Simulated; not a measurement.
# The band structure of Hf₂CO₂

A single layer of Hf₂CO₂ with a hexagonal cell, 4.6 Å from its lowest to its highest nuclei, a = 3.231 Å in the plane. The plot shows bands computed with PBEsol (a plane-wave cutoff of 420 eV and 6 × 6 × 1 k-points). Dots are the computed points. Zero is the top of the valence band.

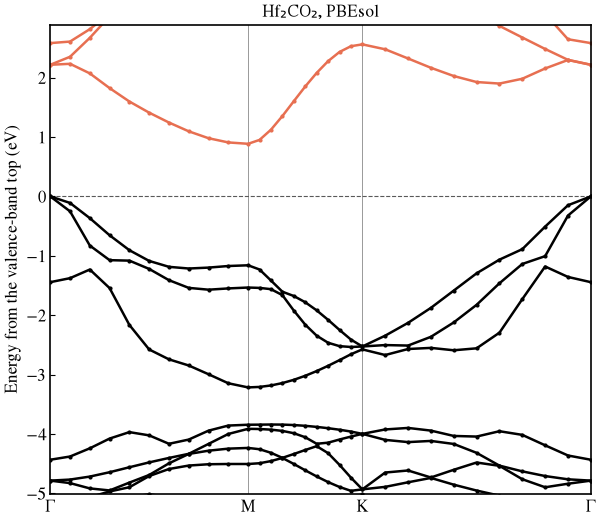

On the lines shown, the highest filled state is at Γ, the lowest empty one at M. That makes an indirect gap of 0.89 eV. Vertical transitions start at 2.05 eV, at M. The uppermost set of filled bands, three in number, spans 3.2 eV on these lines. Spin–orbit coupling is left out.

| point | highest filled (eV) | lowest empty (eV) | difference (eV) |
| --- | --- | --- | --- |
| Γ | 0.00 | 2.22 | 2.22 |
| M | −1.16 | 0.89 | 2.05 |
| K | −2.53 | 2.56 | 5.09 |

Cost of the run (SCF and bands, PBEsol, Hf2CO2, 5 atoms, k-mesh 6×6×1, cutoff 420 eV): 3.7 s of wall time on 4 threads of Arm Neoverse V2, shared host.
